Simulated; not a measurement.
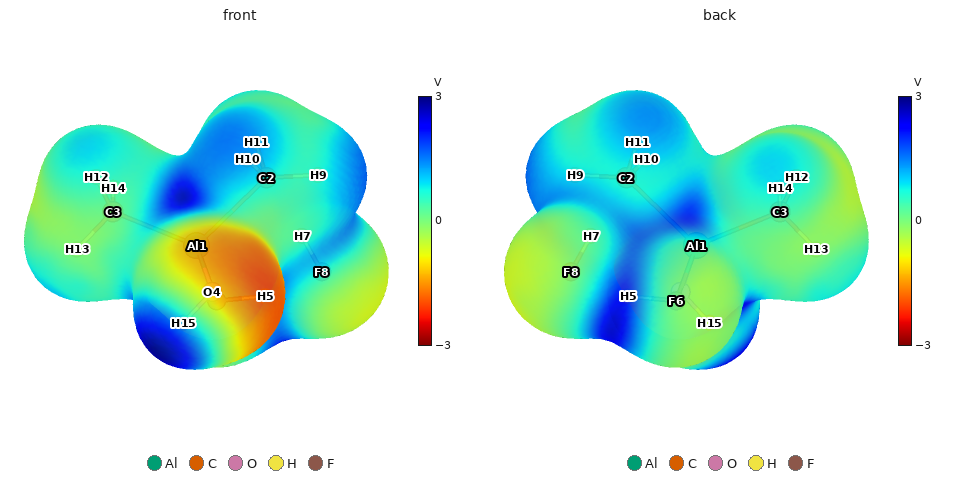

*C2H8AlFO···HF. The molecular electrostatic potential painted on the density surface at 0.004 e/bohr³, seen from the front and from behind; the colour scale runs from red (negative) to blue (positive).*

A transition-state structure; geometry: PBE0-D4/def2-TZVP.

All numbers below come from an electronic-structure code, RKS PBE0-D4/def2-TZVPP.

Input

```
crystal:
  periodic: [false, false, false]
  atoms:
    - {symbol: Al, position_ang: [-0.341416, 0.373554, -0.189184]}
    - {symbol: C, position_ang: [1.539743, -0.322320, 0.182758]}
    - {symbol: C, position_ang: [-1.220276, -0.588500, -1.633582]}
    - {symbol: O, position_ang: [-0.269018, 2.074391, -0.054159]}
    - {symbol: H, position_ang: [-0.617147, -0.164166, 2.098989]}
    - {symbol: F, position_ang: [-1.333107, -0.151531, 1.366511]}
    - {symbol: H, position_ang: [1.007585, -0.122522, 1.652784]}
    - {symbol: F, position_ang: [0.587615, -0.149027, 2.609521]}
    - {symbol: H, position_ang: [2.372223, -0.072179, 0.854165]}
    - {symbol: H, position_ang: [1.851264, 0.204340, -0.732185]}
    - {symbol: H, position_ang: [1.600126, -1.393253, -0.021341]}
    - {symbol: H, position_ang: [-0.717258, -0.420441, -2.590940]}
    - {symbol: H, position_ang: [-2.259139, -0.267534, -1.758546]}
    - {symbol: H, position_ang: [-1.235559, -1.668811, -1.460712]}
    - {symbol: H, position_ang: [-0.965636, 2.667898, -0.323980]}
basis:
  gaussian: {orbitals: def2-TZVPP}
hamiltonian: {xc: pbe0, dispersion: d4}
output: {orbitals: {seedname: orbitals}}
```

Launched as:

```sh
dft run in.yaml --threads 4 --pin off --events-out ev --progress --plain --max-ram 46080MiB --backend cuda --devices 0, --max-vram 37GiB
```

> Describe the electrostatic potential map.

The most negative region (about −1.9 V) lies over O4, the most positive (about +2.7 V) over H15. O4 is a likely acceptor of a hydrogen bond.

The PBE0-D4/def2-TZVPP run behind this (15 atoms in its input) needed 1.4 s (wall time) on one NVIDIA H100 GPU, with 4 threads of AMD EPYC 7R13. The host and GPU were shared with other jobs. The program was a development build.
